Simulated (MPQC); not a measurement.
# SnH3 (SMILES [SnH3]): levels of theory compared

We compute a comparison of 3 runs (UHF/STO-3G, UHF/3-21G, UBLYP/3-21G) of SnH3. 

The calculation is run with MPQC 2.3.1.

7 further runs of the same task are left out: 7 set aside as unsound or not needed.

## Step 1: The structure to begin with

SnH3 has 4 atoms, charge 0, and is taken as a doublet. SMILES: `[SnH3]`. The shape is that of a PBE0-D4/def2-TZVP optimisation.

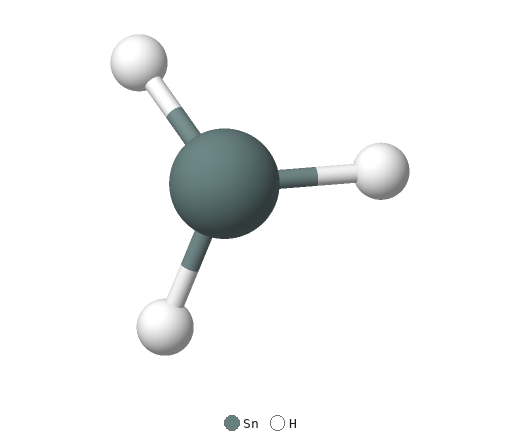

Viewed from a chosen angle; tin teal, hydrogen white.

## Step 2: Energy and forces at UHF/STO-3G (run 1)

The input, run.in:

```
% emacs should use -*- KeyVal -*- mode
molecule<Molecule>: (
  symmetry = c1
  unit = angstrom
  { atoms geometry } = {
    Sn [ 0.280200 -0.211600 -0.271700 ]
    H  [ 1.055200 0.011000 1.241700 ]
    H  [ -1.125000 -1.172200 -0.064000 ]
    H  [ -0.154900 1.312500 -0.926300 ]
  }
)
basis<GaussianBasisSet>: (
  name = "STO-3G"
  molecule = $:molecule
  basisdir = "."
  puream = yes
)
mpqc: (
  checkpoint = no
  savestate = no
  restart = no
  do_energy = yes
  do_gradient = yes
  optimize = no
  mole<UHF>: (
    molecule = $:molecule
    basis = $:basis
    total_charge = 0
    multiplicity = 2
    memory = 1000000000
    print_evals = yes
    maxiter = 120
    value_accuracy = 1e-08
  )
)
```

The basis set STO-3G is read from a file made from the Basis Set Exchange's data (not shown).

On the command line:

```sh
$ mpqc run.in > run.out
```

The log of the run:

```text
MPQC: Massively Parallel Quantum Chemistry
[...]
  USCF::init: total charge = 0
[...]
  iter     1 energy = -5964.5066827073 delta = 5.99248e-01
[...]
  <S^2>      = 0.754141
  total scf energy = -5964.9896728494
[...]
Value of the MolecularEnergy: -5964.9896728494
  Gradient of the MolecularEnergy:
      1    0.0150189797
      2   -0.0110963100
      3   -0.0150340635
      4    0.0145540883
      5    0.0030115874
      6    0.0250557624
      7   -0.0231787219
      8   -0.0174654979
      9    0.0024543664
     10   -0.0063943461
     11    0.0255502205
     12   -0.0124760652
[...]
      symmetry = c1
[...]
      nbasis = 30
[...]
    nalpha = 27
    nbeta = 26
[...]
```

Wall time 0.46 s (1 thread of Arm Neoverse V1, shared host).

## Step 3: Energy and gradient at UHF/3-21G (run 2)

The input, mol.in:

```
% emacs should use -*- KeyVal -*- mode
molecule<Molecule>: (
    symmetry = c1
    unit = angstrom
    { atoms geometry } = {
        Sn [ 0.280200    -0.211600    -0.271700 ]
        H  [ 1.055200     0.011000     1.241700 ]
        H  [ -1.125000    -1.172200    -0.064000 ]
        H  [ -0.154900     1.312500    -0.926300 ]
    }
)
basis<GaussianBasisSet>: (
    name = "3-21G"
    molecule = $:molecule
    basisdir = "."
    puream = yes
)
mpqc: (
    checkpoint = no
    savestate = no
    restart = no
    do_energy = yes
    do_gradient = yes
    optimize = no
    mole<UHF>: (
        molecule = $:molecule
        basis = $:basis
        total_charge = 0
        multiplicity = 2
        memory = 1000000000
        print_evals = yes
        maxiter = 120
        value_accuracy = 1e-08
    )
)
```

The basis set 3-21G is read from a file made from the Basis Set Exchange's data (not shown).

On the command line:

```sh
$ mpqc mol.in > mol.out
```

The log of the run:

```text
MPQC: Massively Parallel Quantum Chemistry
[...]
  USCF::init: total charge = 0
[...]
  iter     1 energy = -5994.9139945608 delta = 4.67150e-01
[...]
  <S^2>      = 0.752791
  total scf energy = -5997.9569310360
[...]
Value of the MolecularEnergy: -5997.9569310360
  Gradient of the MolecularEnergy:
      1   -0.0032862572
      2    0.0024090856
      3    0.0032924488
      4   -0.0039884518
      5   -0.0006309650
      6   -0.0063032923
      7    0.0058233282
      8    0.0046947030
      9   -0.0004312730
     10    0.0014513809
     11   -0.0064728235
     12    0.0034421165
[...]
      symmetry = c1
[...]
      nbasis = 37
[...]
    nalpha = 27
    nbeta = 26
[...]
```

Wall time 1.4 s (1 thread of Arm Neoverse V1, shared host).

## Step 4: A single-point energy at UBLYP/3-21G (run 3)

Changes to run.in since step 2:

```diff
@@ -2,3 +2,3 @@
 molecule<Molecule>: (
-  symmetry = c1
+  symmetry = auto
   unit = angstrom
@@ -12,3 +12,3 @@
 basis<GaussianBasisSet>: (
-  name = "STO-3G"
+  name = "3-21G"
   molecule = $:molecule
@@ -22,5 +22,5 @@
   do_energy = yes
-  do_gradient = yes
+  do_gradient = no
   optimize = no
-  mole<UHF>: (
+  mole<UKS>: (
     molecule = $:molecule
@@ -31,4 +31,4 @@
     print_evals = yes
-    maxiter = 120
-    value_accuracy = 1e-08
+    maxiter = 60
+    functional<StdDenFunctional>: ( name = "BLYP" )
   )
```

The basis set 3-21G is read from a file made from the Basis Set Exchange's data (not shown).

On the command line:

```sh
$ mpqc run.in > run.out
```

The log of the run:

```text
MPQC: Massively Parallel Quantum Chemistry
[...]
  USCF::init: total charge = 0
[...]
  WARNING: BeckeIntegrationWeight usually uses the atomic maximum
           probability radius, however this is not available for
[...]
  Integrated electron density error = -0.000134800141
  iter     1 energy = -5997.8230344841 delta = 4.67150e-01
[...]
  Integrated electron density error = -0.000000262442
  iter    10 energy = -6000.5443418478 delta = 1.24498e-05
  Integrated electron density error = -0.000000262273
  iter    11 energy = -6000.5444609905 delta = 5.50308e-06
  Integrated electron density error = -0.000000262208
  iter    12 energy = -6000.5444609796 delta = 2.49543e-06
  Integrated electron density error = -0.000000262165
  iter    13 energy = -6000.5444609742 delta = 1.13754e-06
[...]
  <S^2>      = 0.750233
  total scf energy = -6000.5444609742
Value of the MolecularEnergy: -6000.5444609742
[...]
        symmetry = c1
[...]
        nbasis = 37
[...]
      nalpha = 27
      nbeta = 26
[...]
```

It took 6.6 s on 1 thread of Arm Neoverse V1, shared host.

## Step 5: Overview of the runs

| run | level | task | symmetry | energy (Eh) | ⟨S²⟩ | largest force (eV/Å) | wall time |
| --- | --- | --- | --- | --- | --- | --- | --- |
| 1 | UHF/STO-3G | gradient | c1 | -5964.989673 | 0.754 | 1.499 | 0.46 s |
| 2 | UHF/3-21G | gradient | c1 | -5997.956931 | 0.753 | 0.385 | 1.4 s |
| 3 | UBLYP/3-21G | energy | auto | -6000.544461 | 0.750 | – | 6.6 s |

## Step 6: Summary of results

| quantity | value |
| --- | --- |
| run 3: total energy | -6000.54446 Eh |
| run 3: ⟨S²⟩ | 0.750 |

In run 1 the basis is minimal, so the values are rough. In runs 1, 2, 3 relativity is left out where basis or elements ask for it. All runs together took 8.5 s, the longest 6.6 s.
